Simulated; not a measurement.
# Layer-resolved density of states of B/Nb(110)

The density of states of B/Nb(110), projected onto the atoms of each layer (PBE, 6 × 6 k-points in the plane). Symbols along the top name the layers, the dashed line is the Fermi level. The brightest or darkest 1 % of values share one colour.

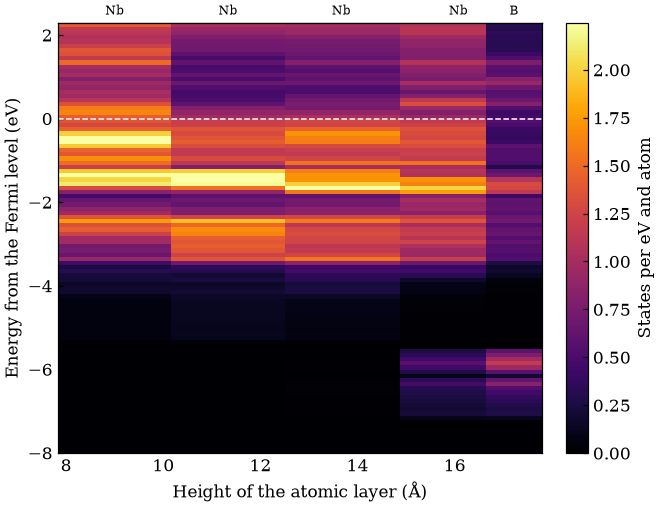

Within 1 eV of the Fermi level the Nb layer at 9.0 Å has the most states, 1.50 per eV and atom, and the B layer at 17.2 Å the fewest, 0.57. There is one B atom to 15.4 Å² of surface. B sits on the upper face alone. The lower face is bare. Only some of the empty bands were computed, so the map stops below the last of them and may lack states near its top.

Measured cost: 6.7 min on 4 threads of AMD EPYC 7R43 (Zen 3), shared host (relaxation of atoms and DOS, PBE, Nb8B, 18 atoms, k-mesh 6×6×1, cutoff 420 eV).
